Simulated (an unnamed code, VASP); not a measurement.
**Cross-check of HfS2 (bilayer of 1T-HfS2 monolayer) between VASP and the unnamed code**

Wanted: the spread between two codes on one cell, functional and k mesh.

Method: plane waves, with VASP 6.6.1 beside it; single point at PBE with D3(BJ) and band structure at PBE with D3(BJ), in the unnamed code.

## 1. The structure

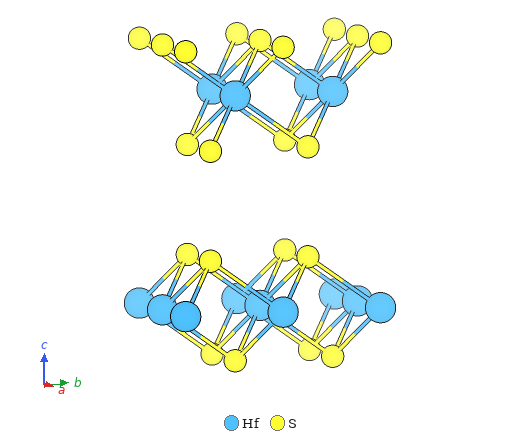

The starting structure, seen from the side, with the c axis up (hafnium blue, sulfur yellow). 2×2×1 cells are drawn. Bonds to atoms that aren't drawn are left out. Some periodic images of atoms are drawn too.

The cell holds 6 atoms: 2 Hf and 4 S. Its edges and angles: a = 3.602 Å, b = 3.602 Å, c = 25.919 Å, α = 90.0°, β = 90.0°, γ = 120.0°. As first built, before any earlier steps moved the atoms: upper sheet same orientation, shifted by (0.33, 0.67). Vacuum lies along c.

## 2. The unnamed code: single point, PBE with D3(BJ)

The unnamed code runs on its default PAW (the set named soft_2) files.

With cell and atoms fixed, the geometry can't cause a difference; cores, projectors, grids and the points listed under the comparison can.

input.yaml reads:

```yaml
crystal:
  lattice:
    - [3.6019805965, 0.0, 0.0]
    - [-1.8009902983, 3.1194067006, 0.0]
    - [0.0, 0.0, 25.9192979592]
  atoms:
    - { symbol: Hf, position: [0.0, 0.0, 0.38406999] }
    - { symbol: Hf, position: [0.33333333, 0.66666667, 0.61593001] }
    - { symbol: S, position: [0.33333333, 0.66666667, 0.32794098] }
    - { symbol: S, position: [0.66666667, 0.33333333, 0.440199] }
    - { symbol: S, position: [0.66666667, 0.33333333, 0.559801] }
    - { symbol: S, position: [0.0, 1.0, 0.67205902] }
hamiltonian:
  xc: pbe
  pseudopotentials: { kind: paw }
  dispersion: d3bj
kpoints:
  mp_grid: { grid: [12, 12, 1] }
scf:
  occupations: { method: gaussian, width: 0.03 }
  n_extra_bands: 5
efield:
  axis: 3
  dipole_correction: true
  ramp_width: 0.04
output:
  forces: true
  eigenvalues: true
```

Launch:

```
dft run input.yaml --threads 4 --pin off --max-ram 9216MiB --backend cpu --events-out ev --progress --plain --runs-dir out
```

Numbers of over 12 decimals in the logs are rounded to 6 here.

The log of the run:

```text
scf.n_extra_bands = 5 over 38 filled bands (N_el = 76.0): the run solves 43 bands
Engine: dft, aarch64-unknown-linux-gnu
Pseudopotentials: kind: paw
Pseudopotential: Hf, paw, valence charge 26, recommended cutoff 420 eV (normal), Hf.paw
Pseudopotential: S, paw, valence charge 6, recommended cutoff 420 eV (normal), S.paw
Functional definition: PBE
  parameter kappa = 0.804
  parameter beta = 0.066725
  exchange = pbe_x(kappa = kappa, mu = beta*pi^2/3)
  correlation = pbe_c(beta = beta)
Crystal: 6 atoms, lattice volume = 291.230 Å³
Basis set: ecut = 420 eV, 5607 PW (Γ), exchange–correlation on 50×50×360 points (8 copies of the dense FFT grid, shifted against one another)
Bands: 43, of which v1, the nominal top of the filled ones, is band 38 counted from 1 (37 counted from 0)
Symmetry: 6 space group operations
k-points: 19 of 144 (time reversal used)
Non-local potential: Hf, projectors of the file, l = 0: 3, l = 1: 2, l = 2: 2, l = 3: 3
Non-local potential: S, projectors of the file, l = 0: 2, l = 1: 2, l = 2: 2
PAW form: soft (Blöchl's): semilocal exchange-correlation on the pseudo side does not see the compensation charge
PAW one-centre angular grid: Hf, 590 points (default); XC on 64 Gauss nodes
PAW one-centre angular grid: S, 110 points (default); XC on 64 Gauss nodes
Initial density: superposition of atomic densities (neutral atoms: chi_scale 0, normalization atom), corrected by the library's trained network
Initial wavefunctions: pseudopotential atomic-orbital guess
Functional: x = pbe(κ = 0.804, μ = 0.219515), c = pbe(β = 0.066725)
SCF iter   1: F=—  HF=-35061.918660 eV  |F-HF|=—  |Δ(HF+E_count)|=         —  Δρ=1.14e-3  dr2=3.57e-3  ethr=1.77e-3  p=-0.000 e·Å  D=-3.72e-14 V/Å  ΔV_dip=0.00 eV  dr2_dipole=1.78e-7  V_vac-E_F(+/−)=5.77/5.77 eV  ⟨swp⟩=8.2  Hψ=3457  notcnv=0
efield: sawtooth ramp at fractional position 0.9800 (placed from the atoms, in the widest stretch of the axis that holds none; the zero of the levels goes with the place), width 0.0400; the density the first Hamiltonian is built on has a dipole p = -0.000 e·Å; the dipole correction subtracts the counter field D = -3.72e-14 V/Å, which shifts the + side's vacuum level by +0.00 eV against the − side's; the planar-averaged density in the ramp window peaks in size at 1.4e-5 e/Å³
preconditioner: auto → Resta (q_TF=auto, 2.181 Å⁻¹)  ε∞=3.4  [insulator: Δε(μ)=1.014 eV  Ē_g=10.961 eV  σ=0.030 eV  W_gap=1.00  n_scr=58 (ndim 8)  ℏωp=16.9 eV  f_vac=0.550  D(μ)=0.00/eV (n_scr^D=0)  ε∞_Penn≈3.4  vacuum switching on, ρ_ref=8.7e-3 e/Å³]
SCF iter   2: F=—  HF=-35061.924040 eV  |F-HF|=—  |Δ(HF+E_count)|=   5.38e-3  Δρ=6.86e-4  dr2=9.88e-4  ethr=4.70e-6  p=-0.000 e·Å  D=-7.59e-5 V/Å  ΔV_dip=0.00 eV  dr2_dipole=3.32e-7  V_vac-E_F(+/−)=5.78/5.78 eV  ⟨swp⟩=2.9  Hψ=1993  notcnv=0  defer=16
SCF iter   3: F=—  HF=-35061.924615 eV  |F-HF|=—  |Δ(HF+E_count)|=   5.74e-4  Δρ=2.82e-4  dr2=2.75e-4  ethr=1.30e-6  p=0.000 e·Å  D=5.06e-5 V/Å  ΔV_dip=-0.00 eV  dr2_dipole=3.18e-7  V_vac-E_F(+/−)=5.77/5.77 eV  ⟨swp⟩=2.0  Hψ=1027  notcnv=0  defer=17
SCF iter   4: F=—  HF=-35061.924851 eV  |F-HF|=—  |Δ(HF+E_count)|=   2.37e-4  Δρ=6.38e-5  dr2=4.50e-5  ethr=3.61e-7  p=-0.000 e·Å  D=-5.54e-5 V/Å  ΔV_dip=0.00 eV  dr2_dipole=3.32e-7  V_vac-E_F(+/−)=5.78/5.78 eV  ⟨swp⟩=2.5  Hψ=1430  notcnv=0  defer=17
SCF iter   5: F=—  HF=-35061.925002 eV  |F-HF|=—  |Δ(HF+E_count)|=   1.50e-4  Δρ=3.63e-5  dr2=1.32e-5  ethr=5.92e-8  p=0.000 e·Å  D=4.36e-5 V/Å  ΔV_dip=-0.00 eV  dr2_dipole=1.82e-7  V_vac-E_F(+/−)=5.78/5.78 eV  ⟨swp⟩=2.0  Hψ=1345  notcnv=0  defer=17
SCF iter   6: F=—  HF=-35061.925003 eV  |F-HF|=—  |Δ(HF+E_count)|=   9.07e-7  Δρ=1.75e-5  dr2=1.96e-6  ethr=1.74e-8  p=-0.000 e·Å  D=-2.62e-5 V/Å  ΔV_dip=0.00 eV  dr2_dipole=7.31e-8  V_vac-E_F(+/−)=5.78/5.78 eV  ⟨swp⟩=2.1  Hψ=1008  notcnv=0  defer=17
SCF iter   7: F=—  HF=-35061.925003 eV  |F-HF|=—  |Δ(HF+E_count)|=   6.20e-7  Δρ=6.51e-6  dr2=4.05e-7  ethr=2.58e-9  p=0.000 e·Å  D=3.50e-5 V/Å  ΔV_dip=-0.00 eV  dr2_dipole=1.20e-7  V_vac-E_F(+/−)=5.78/5.78 eV  ⟨swp⟩=2.2  Hψ=1379  notcnv=0  defer=17
SCF iter   8: F=-35061.925003 eV  HF=-35061.925003 eV  |F-HF|=6.64e-9  |Δ(HF+E_count)|=   1.67e-8  Δρ=2.26e-6  dr2=3.29e-8  ethr=1.32e-10  p=-0.000 e·Å  D=-7.30e-6 V/Å  ΔV_dip=0.00 eV  dr2_dipole=5.07e-9  V_vac-E_F(+/−)=5.78/5.78 eV  ⟨swp⟩=12.0  Hψ=3954  notcnv=0
SCF 1 converged in 8 iterations: F = -35061.925003 eV  dr2 = 3.29e-8
  greatest PAW one-centre occupation: 0.999 electrons in one spin orbital (limit 2), on the Hf atom at site 0 (counted from 0), in its partial waves of l = 0
SCF converged after 8 iterations
Free energy (F): -35061.925003 eV
Harris-Foulkes:  -35061.925003 eV  (|F-HF|=6.64e-9)
Internal energy: -35061.925003 eV  (E = F + TS)
E sigma→0 (E₀):  -35061.925003 eV
Fermi energy:    1.257060 eV
Dipole field:    D = 0.000072 V/Å  (p = 0.000116 e·Å, saw-weighted, corrected)
Work function:   Φ+ = 5.7804 eV   Φ− = 5.7823 eV
Levels:          The Fermi level and band energies are counted from a zero that moves with the ramp; work functions are not
--- Per-component energies (eV) ---
  E_band       = -1043.872343
  E_kinetic    = 1270.486545
  E_local      = -83593.594350  (includes V_loc(G=0)·N_el)
  E_nonlocal   = -2373.467526
  E_hartree    = 40852.657816
  E_xc         = -988.796438
  E_vxc        = -882.349835  (∫ρ·V_xc dr)
  E_paw        = -16255.115766  (= ΣΔE_a)
  E_vpaw       = 2829.737059  (= ΣTr[D̂ρ^β])
  E_aug_tail   = 0.000004  (compensation charges beyond the density's cutoff)
  E_efield     = 0.000000  (sawtooth field / dipole correction)
  E_vefield    = 0.000000  (∫n·V_field dr)
  E_ewald      = 26027.559385
  E_disp       = -1.654674  (pairwise vdW)
  E_smearing   = -0.000000  (= −TS)
  E_closure    = -0.000000  (closes the sum)
  Σ components = -35061.925003   (vs F -35061.925003, Δ=0.00e0)
--- Forces (eV/Å), atoms counted from 1 ---
  atom   1  Hf    -0.00000000    -0.00000000     0.02631135
  atom   2  Hf     0.00000000     0.00000000    -0.02618364
  atom   3  S      0.00000000     0.00000000    -0.08893795
  atom   4  S     -0.00000000    -0.00000000    -0.15674264
  atom   5  S      0.00000000     0.00000000     0.15664391
  atom   6  S     -0.00000000    -0.00000000     0.08885717
  max |Σ_I F_I| component: 5.18e-5 eV/Å
--- Band table (eV; the first three rows and the last of 19) ---
  k-point 0: bands = [... 34 lower, 0.6239, 0.6239, 0.7463, 0.7463, 2.7606, 2.7606, 2.7640, 2.7640, ... 1 higher]
  k-point 1: bands = [... 34 lower, 0.2229, 0.4230, 0.4705, 0.5363, 2.7727, 2.7926, 3.0097, 3.0305, ... 1 higher]
  k-point 2: bands = [... 34 lower, -0.2475, 0.0398, 0.1435, 0.6322, 2.5764, 2.6470, 3.5296, 3.5676, ... 1 higher]
  k-point 18: bands = [... 34 lower, -1.2368, -1.1484, -1.1483, -0.5573, 3.5370, 3.5372, 4.1423, 4.3225, ... 1 higher]
```

Run time: 7.3 s. Hardware: 4 threads of Arm Neoverse V1, shared host; peak memory 0.67 GiB; 27 s of CPU time.

## 3. VASP: single point, PBE with D3(BJ)

The same cell, functional, mesh and smearing now go to VASP, with its own data sets and cutoff.

Lines of VASP's logs that name or quote its potential files are left out.

INCAR reads:

```
SYSTEM = HfS2
PREC = Normal
ENCUT = 350
EDIFF = 1E-05
NELM = 120
ISMEAR = 0
SIGMA = 0.03
LREAL = .FALSE.
ALGO = Fast
GGA = PE
IVDW = 12
NBANDS = 22
LASPH = .TRUE.
LORBIT = 11
LWAVE = .FALSE.
LCHARG = .FALSE.
KPAR = 4
IDIPOL = 3
LDIPOL = .TRUE.
DIPOL = 0.5 0.5 0.5
```

POSCAR reads:

```
HfS2
1.0
    3.6019805965      0.0000000000      0.0000000000
   -1.8009902983      3.1194067006      0.0000000000
    0.0000000000      0.0000000000     25.9192979592
Hf S
2 4
Direct
    0.0000000000      0.0000000000      0.3840699900
    0.3333333300      0.6666666700      0.6159300100
    0.3333333300      0.6666666700      0.3279409800
    0.6666666700      0.3333333300      0.4401990000
    0.6666666700      0.3333333300      0.5598010000
    0.0000000000      1.0000000000      0.6720590200
```

KPOINTS reads:

```
Automatic mesh
0
Gamma
12 12 1
0 0 0
```

PAW data sets: Hf and S (PBE family, release 64).

Launch:

```
mpirun -np 4 vasp_std
```

The log of the run:

```text
[banner, memory and clock lines left out]
running    4 mpi-ranks, on    1 nodes
 distrk:  each k-point on    1 cores,    4 groups
 distr:  one band on    1 cores,    1 groups

 POSCAR found type information on POSCAR HfS
 POSCAR found :  2 types and       6 ions
 LDA part: xc-table for (Slater+PW92), standard interpolation
 POSCAR, INCAR and KPOINTS ok, starting setup
 FFT: planning ... GRIDC
 FFT: planning ... GRID_SOFT
 FFT: planning ... GRID
 WAVECAR not read
 entering main loop
       N       E                     dE             d eps       ncg     rms          rms(c)
DAV:   1     0.184224382796E+03    0.18422E+03   -0.93254E+03   836   0.811E+02
DAV:   2    -0.237787413105E+02   -0.20800E+03   -0.20074E+03  1276   0.187E+02
DAV:   3    -0.486943225717E+02   -0.24916E+02   -0.24623E+02  1070   0.736E+01
DAV:   4    -0.494353899911E+02   -0.74107E+00   -0.73825E+00  1104   0.150E+01
DAV:   5    -0.494625419624E+02   -0.27152E-01   -0.27142E-01  1178   0.274E+00    0.218E+01
RMM:   6    -0.459909035227E+02    0.34716E+01   -0.75861E+00   890   0.108E+01    0.126E+01
RMM:   7    -0.459984990011E+02   -0.75955E-02   -0.77264E+00   916   0.106E+01    0.422E+00
RMM:   8    -0.457800660646E+02    0.21843E+00   -0.12029E+00   874   0.544E+00    0.248E+00
RMM:   9    -0.457859152436E+02   -0.58492E-02   -0.12637E-01   998   0.201E+00    0.139E+00
RMM:  10    -0.457864649087E+02   -0.54967E-03   -0.38216E-02  1136   0.847E-01    0.356E-01
RMM:  11    -0.457861337934E+02    0.33112E-03   -0.57411E-03  1178   0.364E-01    0.310E-01
RMM:  12    -0.457853271261E+02    0.80667E-03   -0.31867E-03  1009   0.229E-01    0.424E-02
RMM:  13    -0.457854375001E+02   -0.11037E-03   -0.13641E-03  1078   0.141E-01    0.981E-02
RMM:  14    -0.457854535780E+02   -0.16078E-04   -0.14620E-04  1024   0.618E-02    0.411E-02
RMM:  15    -0.457856579145E+02   -0.20434E-03   -0.53483E-04  1080   0.845E-02    0.761E-02
RMM:  16    -0.457856193522E+02    0.38562E-04   -0.66579E-05   905   0.359E-02    0.357E-02
RMM:  17    -0.457857421934E+02   -0.12284E-03   -0.30598E-04  1137   0.538E-02    0.331E-02
RMM:  18    -0.457857318298E+02    0.10364E-04   -0.77317E-05   866   0.337E-02    0.525E-03
RMM:  19    -0.457857707023E+02   -0.38872E-04   -0.11094E-05   597   0.153E-02    0.310E-03
RMM:  20    -0.457857800021E+02   -0.92998E-05   -0.28077E-06   463   0.769E-03
   1 F= -.47440215E+02 E0= -.47440215E+02  d E =-.506473E-15
```

Hardware: 4 MPI ranks of AMD EPYC 7R43 (Zen 3), shared host.

From OUTCAR (step 3):

```text
ion  position               nearest neighbor table
   1  0.000  0.000  0.384-   3 2.54   4 2.54   4 2.54   3 2.54   4 2.54   3 2.54
   2  0.333  0.667  0.616-   5 2.54   6 2.54   5 2.54   6 2.54   6 2.54   5 2.54
   3  0.333  0.667  0.328-   1 2.54   1 2.54   1 2.54
   4  0.667  0.333  0.440-   1 2.54   1 2.54   1 2.54
   5  0.667  0.333  0.560-   2 2.54   2 2.54   2 2.54
   6  0.000  0.000  0.672-   2 2.54   2 2.54   2 2.54

  LATTYP: Found a hexagonal cell.
 ALAT       =     3.6019805965
 C/A-ratio  =     7.1958460810

 Subroutine GETGRP returns: Found 12 space group operations
 (whereof  6 operations were pure point group operations)

The static configuration has the point symmetry C_3v.
 The point group associated with its full space group is D_3d.

 Found     19 irreducible k-points:

   k-points           NKPTS =     19   k-points in BZ     NKDIM =     19   number of bands    NBANDS=     22

   dimension x,y,z NGX =    16 NGY =   16 NGZ =  120
   dimension x,y,z NGXF=    32 NGYF=   32 NGZF=  240

   ENCUT  =  350.0 eV  25.72 Ry    5.07 a.u.   5.49  5.49 39.54*2*pi/ulx,y,z

   NELECT =      32.0000    total number of electrons

 k-points in reciprocal lattice and weights: Automatic mesh
   0.00000000  0.00000000  0.00000000       0.007
   0.08333333  0.00000000  0.00000000       0.042
   0.16666667  0.00000000  0.00000000       0.042
   0.25000000  0.00000000  0.00000000       0.042
   0.33333333  0.00000000  0.00000000       0.042
   0.41666667 -0.00000000  0.00000000       0.042
   0.50000000  0.00000000  0.00000000       0.021
   0.08333333  0.08333333  0.00000000       0.042
   0.16666667  0.08333333  0.00000000       0.083
[...]
0.33333333  0.25000000  0.00000000       0.083
   0.33333333  0.33333333  0.00000000       0.014

 dipolmoment           0.000000      0.000000      0.000006 electrons x Angstroem

 average (electrostatic) potential at core
       1 -43.2207       2 -43.2206       3 -92.2765       4 -92.3539       5 -92.3539
       6 -92.2764

 E-fermi :  -1.7065

 k-point     1 :       0.0000    0.0000    0.0000
  band No.  band energies     occupation
    ...
     12      -2.2737      2.00000
     13      -1.9843      2.00000
     14      -1.9843      2.00000
     15      -1.8620      2.00000
     16      -1.8620      2.00000
     17       0.1472      0.00000
     18       0.1472      0.00000
     19       0.1510      0.00000
     20       0.1510      0.00000
     21       0.6606      0.00000
    ...

 k-point     2 :       0.0833    0.0000    0.0000
  band No.  band energies     occupation
    ...
     12      -2.5081      2.00000
     13      -2.3834      2.00000
     14      -2.1833      2.00000
     15      -2.1370      2.00000
     16      -2.0699      2.00000
     17       0.1589      0.00000
     18       0.1794      0.00000
     19       0.3948      0.00000
     20       0.4154      0.00000
     21       0.8317      0.00000
    ...

 k-point     3 :       0.1667    0.0000    0.0000
  band No.  band energies     occupation
    ...
     12      -3.3906      2.00000
     13      -2.8504      2.00000
     14      -2.5628      2.00000
     15      -2.4592      2.00000
     16      -1.9733      2.00000
     17      -0.0364      0.00000
     18       0.0341      0.00000
     19       0.9114      0.00000
     20       0.9490      0.00000
     21       1.2239      0.00000
    ...

 Edisp (eV)   -1.65444

  Total      -0.29434    -0.29434     0.52630     0.00000    -0.00000     0.00000
  in kB      -1.61928    -1.61928     2.89539     0.00000    -0.00000     0.00000
  external pressure =       -0.11 kB  Pullay stress =        0.00 kB

  energy-cutoff  :      350.00
  volume of cell :      291.23
      direct lattice vectors                 reciprocal lattice vectors
     3.601980596  0.000000000  0.000000000     0.277625038  0.160286890  0.000000000
    -1.800990298  3.119406701  0.000000000     0.000000000  0.320573781  0.000000000
     0.000000000  0.000000000 25.919297959     0.000000000  0.000000000  0.038581292

 POSITION                                       TOTAL-FORCE (eV/Angst)
 -----------------------------------------------------------------------------------
      0.00000      0.00000      9.95482        -0.000000     -0.000000      0.022732
     -0.00000      2.07960     15.96447         0.000000     -0.000000     -0.022732
     -0.00000      2.07960      8.50000        -0.000000     -0.000000      0.003769
      1.80099      1.03980     11.40965        -0.000000      0.000000     -0.246096
      1.80099      1.03980     14.50965         0.000000     -0.000000      0.246096
      0.00000      0.00000     17.41930        -0.000000     -0.000000     -0.003769
 -----------------------------------------------------------------------------------
    total drift:                               -0.000007      0.000005      0.000283

  FREE ENERGIE OF THE ION-ELECTRON SYSTEM (eV)
  ---------------------------------------------------
  free  energy   TOTEN  =       -47.4402150049 eV

  energy  without entropy=      -47.4402150049  energy(sigma->0) =      -47.44021500

 vacuum level on the upper side and lower side of the slab         4.121         4.120

 total charge
# of ion       s       p       d       tot
------------------------------------------
    1        0.492   0.656   1.957   3.105
    2        0.492   0.656   1.957   3.105
    3        1.342   2.427   0.000   3.770
    4        1.345   2.426   0.000   3.772
    5        1.345   2.426   0.000   3.772
    6        1.342   2.427   0.000   3.770
--------------------------------------------------
tot          6.360  11.019   3.914  21.292

[... 3 further parts left out ...]
```

## 4. Side by side

Known differences besides the PAW data sets themselves: the data sets hold 76 valence electrons in the unnamed code (default PAW (the set named soft_2) files) and 32 in VASP; the cutoff is 420 eV in the unnamed code and 350 eV in VASP (PREC = Normal). Total energies have different zeros and are not compared.

The two programs side by side:

```csv
quantity,unnamed code,VASP,difference
gap on the k mesh (eV),1.022,1.024,-0.002
```

Forces (eV/Å; atoms numbered as in POSCAR):

| atom | unnamed code x, y, z | VASP x, y, z |
| --- | --- | --- |
| Hf1 | 0.000, 0.000, 0.026 | 0.000, 0.000, 0.023 |
| Hf2 | 0.000, 0.000, -0.026 | 0.000, 0.000, -0.023 |
| S3 | 0.000, 0.000, -0.089 | 0.000, 0.000, 0.004 |
| S4 | 0.000, 0.000, -0.157 | 0.000, 0.000, -0.246 |
| S5 | 0.000, 0.000, 0.157 | 0.000, 0.000, 0.246 |
| S6 | 0.000, 0.000, 0.089 | 0.000, 0.000, -0.004 |

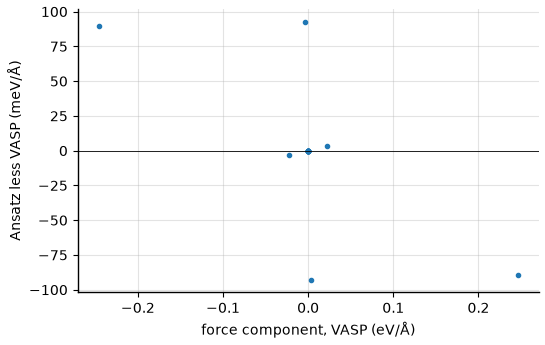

Difference of the force components against their size.

The forces differ by 43 meV/Å r.m.s., which is 52.1 % of the r.m.s. force of 0.08 eV/Å (both taken over all components).

## 5. Looking for the cause

The difference is large enough to ask for its cause, so further runs change the set-up of one program at a time, as the table lists.

```
                                        run  r.m.s. force difference (meV/Å)
                                   as above                               43
   unnamed's larger PAW set (cutoff 620 eV)                               46
norm-conserving potentials (cutoff 1143 eV)                               43
```

Wall times of the further runs, in the table's order: the unnamed code 19 s and the unnamed code 34 s, on 4 threads of Arm Neoverse V1, shared host.

[end of part 1 of 2]

[Lines on the potential files, build, host, timing and source positions are cut from VASP's logs without a mark.]

[Logs are printed without paths, hosts, clocks, repeated set-up lines and the standing remarks that a program may print on its own settings, such as how far it seeks lower states.]

[Hosts, paths, dates, database ids (printed as entryN), source tags and the programs' standing remarks are cut or masked in the printed files.]
